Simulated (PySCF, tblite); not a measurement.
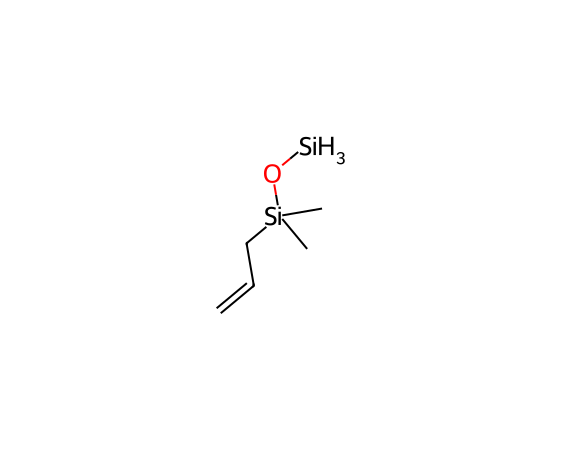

2D structure.

> Transcribe the drawing into SMILES.

C=CC[Si](C)(C)O[SiH3]

> Give the formula, hydrogens included.

C5H14OSi2.

> An optimisation with GFN2-xTB gave a structure of which point group?

C1. Other conformers may differ.

More results for the same structure follow; atom numbers are the same in all pictures, views and colours differ. The computed structure is the end point of a GFN2-xTB optimisation. A GFN2-xTB frequency run at this geometry shows a minimum.

## Geometry

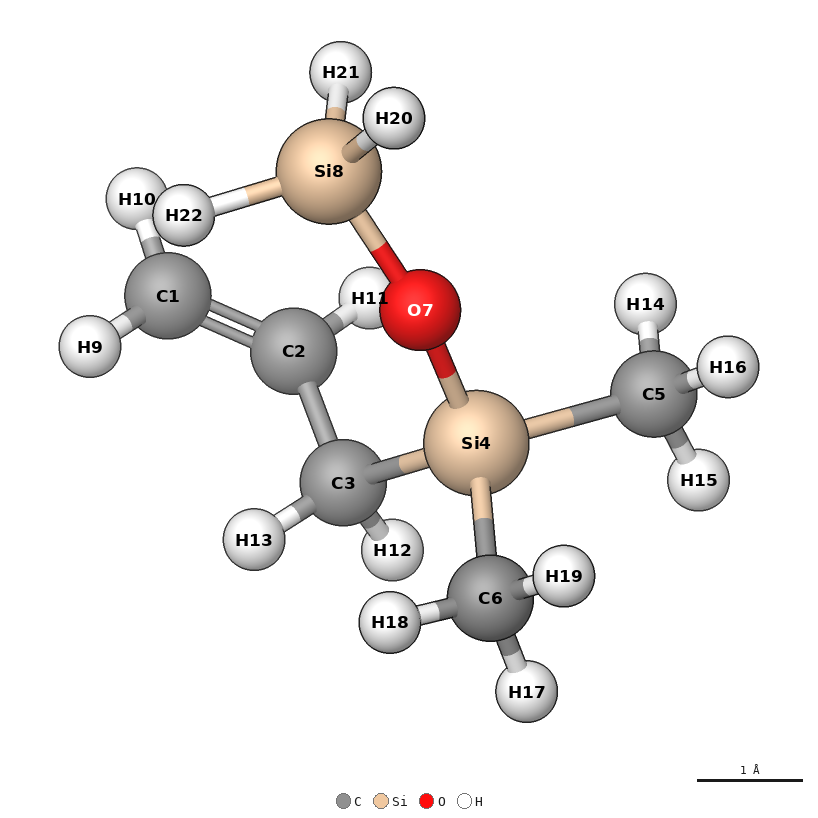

The atoms are numbered. A GFN2-xTB frequency run at this geometry shows a minimum.

Give the bond lengths. Leave out bonds to hydrogen.

```tsv
bond	length (Å)	order
C1–C2	1.322	double
C2–C3	1.485	single
C3–Si4	1.922	single
Si4–C5	1.903	single
Si4–C6	1.900	single
Si4–O7	1.629	single
O7–Si8	1.621	single
```

## Charges

The questions are on Mulliken charges. A GFN2-xTB frequency run at this geometry shows a minimum. Properties computed with PBE0/pcSseg-1, gas phase (PySCF 2.14.0).

> Which atom carries the highest charge (most positive or least negative)?

Si4 (1.16 e).

> And the lowest?

O7 (−0.74 e).

List the Mulliken charges.

| atom | value (e) |
| --- | --- |
| C1 | −0.17 |
| C2 | −0.26 |
| C3 | −0.49 |
| Si4 | 1.16 |
| C5 | −0.64 |
| C6 | −0.64 |
| O7 | −0.74 |
| Si8 | 0.73 |
| H9 | 0.11 |
| H10 | 0.11 |
| H11 | 0.11 |
| H12 | 0.15 |
| H13 | 0.14 |
| H14 | 0.13 |
| H15 | 0.13 |
| H16 | 0.14 |
| H17 | 0.13 |
| H18 | 0.14 |
| H19 | 0.14 |
| H20 | −0.13 |
| H21 | −0.12 |
| H22 | −0.13 |

## Electronic properties

A GFN2-xTB frequency run at this geometry shows a minimum. Level of theory: PBE0/pcSseg-1, gas phase (PySCF 2.14.0).

What does the calculation give?

- dipole moment: 0.67 D
- HOMO energy (Kohn–Sham orbital): −6.97 eV
- LUMO energy (Kohn–Sham orbital): 0.34 eV
- HOMO–LUMO gap: 7.31 eV

## NMR shielding

The questions are on isotropic NMR shieldings of the C atoms. A GFN2-xTB frequency run at this geometry shows a minimum. Method: GIAO PBE0/pcSseg-1 NMR shielding, non-relativistic, gas phase (PySCF 2.14.0).

> Which C atom is the most shielded (lowest chemical shift)?

C5 (186.6 ppm).

> Which C atom is the least shielded (highest chemical shift)?

C2 (43.1 ppm).

> How wide is the range of C shifts?

143.5 ppm.

List the isotropic NMR shieldings of the C atoms.

```
atom  σ (ppm)
  C1     65.7
  C2     43.1
  C3    155.5
  C5    186.6
  C6    184.7
```

Mulliken values depend strongly on the basis set and can even reverse the polarity of a bond. The geometry is semi-empirical. Around Si such bond lengths and angles can be off by a tenth of an ångström or more and by several degrees, and values that hang on the shape move with them.

Wall time with 22 atoms in the input: PBE0/pcSseg-1 NMR shielding in PySCF, 83 s, on one thread of Arm Neoverse N1. Time covers all that its run computed. The hosts were shared with other jobs.
